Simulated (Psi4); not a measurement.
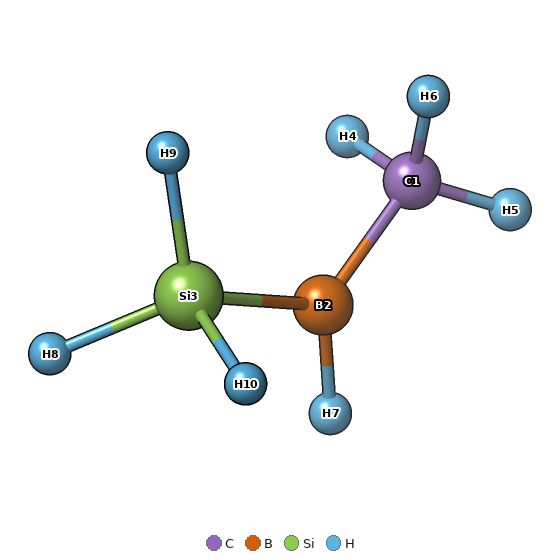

Structure of CH₇BSi, SMILES CB[SiH3].

Unscaled harmonic wavenumbers and double-harmonic intensities, PBE0/def2-TZVP (dispersion D4), Psi4, at a geometry relaxed at this level, isolated molecule. Lorentzian lines of 12 cm⁻¹ full width. Close modes add up in the curve.

**Predict the infrared spectrum.**

The most intense lines lie at 884.0 cm⁻¹ (186.4 km/mol), 2206.0 cm⁻¹ (110.3 km/mol) and 2578.6 cm⁻¹ (110.2 km/mol). It has no imaginary mode, so it is a minimum.

| cm⁻¹ | km/mol |
| --- | --- |
| 49.4 | 0.2 |
| 126.0 | 0.8 |
| 212.5 | 1.3 |
| 425.2 | 26.7 |
| 504.2 | 8.6 |
| 528.1 | 4.5 |
| 626.5 | 16.4 |
| 845.6 | 1.7 |
| 852.2 | 9.2 |
| 884.0 | 186.4 |
| 928.2 | 37.7 |
| 949.1 | 45.5 |
| 1033.5 | 6.3 |
| 1139.6 | 59.4 |
| 1303.6 | 56.9 |
| 1412.1 | 5.1 |
| 1465.3 | 6.4 |
| 2187.5 | 67.4 |
| 2202.0 | 75.0 |
| 2206.0 | 110.3 |
| 2578.6 | 110.2 |
| 2979.3 | 3.7 |
| 3086.1 | 13.6 |
| 3139.5 | 9.4 |

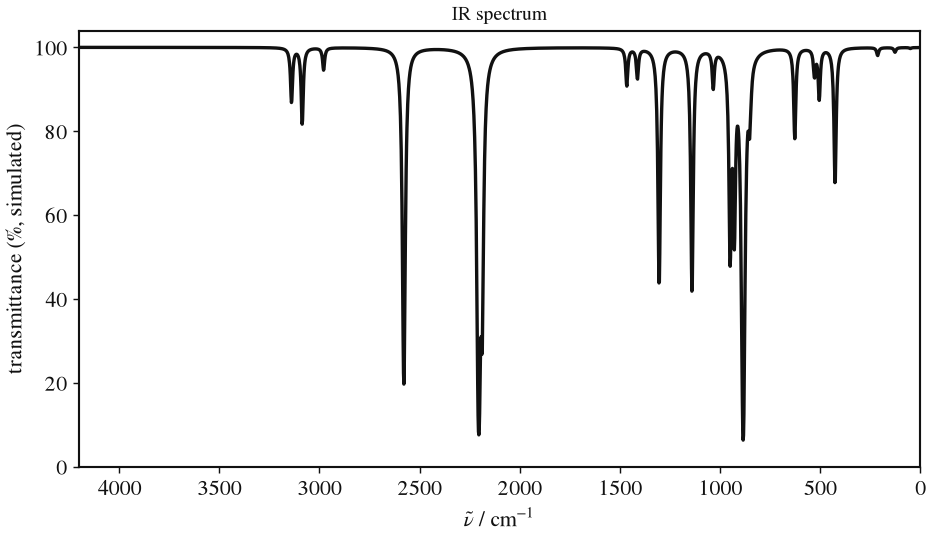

Cost: the Psi4 run behind this (10 atoms in its input) took 16 min of wall time on one thread of Intel Xeon Platinum 8259CL (Skylake/Cascade Lake). The host was shared with other jobs, which can slow a run.
